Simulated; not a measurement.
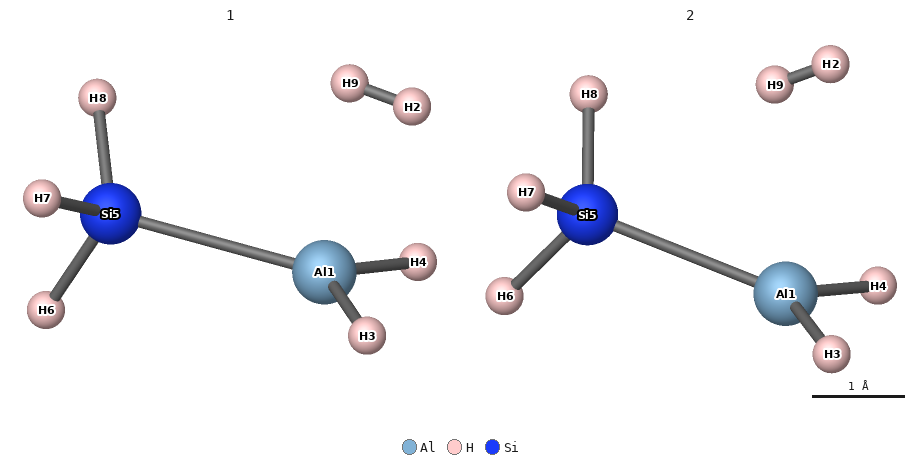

Two geometries of AlSiH7, drawn at one scale. One is the start of a relaxation, the other its converged end. A ball-and-stick model, seen at a tilt.

Computed with RKS PBE0-D4/6-31G*. Set-up: no spin polarisation; force threshold 0.03 eV/Å; at most 50 steps.

**Which geometry has the lower energy?**

Structure 1 is the relaxed one. The run was meant to prepare an end point of a later path (reaction) calculation, from a guessed geometry; whether the relaxed structure still is that end point isn't judged here. The largest move after the best rigid fit is that of H2, 0.65 Å. Largest moves by element: H 0.65 Å, Al 0.25 Å, Si 0.19 Å. Among the contacts that change: Al1–H2 2.759 → 2.235 Å, Al1–H9 2.409 → 2.202 Å, Al1–Si5 2.353 → 2.455 Å, H2–H9 0.715 → 0.754 Å. Among the angles between lasting bonds that change: Al1–Si5–H6 112.8° → 109.8°. Over 6 accepted moves (8 points after the start) the energy falls by 0.165 eV. Largest force component: 1.4 eV/Å at the start, 0.02 eV/Å at the end. The line search rejected the trial steps at points 5, 7 of the run, counted from 0.

Limits of the set-up: the start holds two separate molecules, 2.4 Å apart at their closest, whose relative position is a soft coordinate.

Timing: the PBE0-D4/6-31G* relaxation behind this (9 atoms in its input) needed 20 s (wall time) on one thread of Arm Neoverse V1, with a peak memory of 0.11 GiB. Launch command: `dft run input.yaml --threads 1 --pin off --max-ram 2048MiB --backend cpu --events-out ev --progress --plain --runs-dir out`. The host was shared, and the program was a development build.
